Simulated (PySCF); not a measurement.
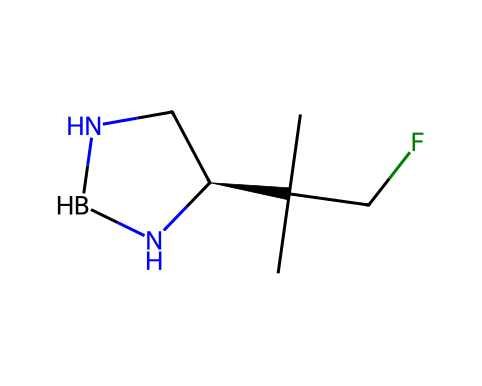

Computed geometry: GFN2-xTB optimisation. No frequency run is at hand to confirm it as a minimum. Properties computed with PBE0/pcSseg-1, gas phase (PySCF 2.14.0).

What does the calculation give?

The species is C₆H₁₄BFN₂ (`CC(C)(CF)[C@@H]1CNBN1`).
- dipole moment: 1.67 D
- HOMO energy (Kohn–Sham orbital): −6.02 eV
- LUMO energy (Kohn–Sham orbital): 1.27 eV
- HOMO–LUMO gap: 7.29 eV

The geometry is semi-empirical. Around B such bond lengths and angles can be off by a tenth of an ångström or more and by several degrees, and values that hang on the shape move with them.

Cost: the PBE0/pcSseg-1 NMR shielding run behind this (24 atoms in its input) needed 54 s of wall time on one thread (processor not recorded).
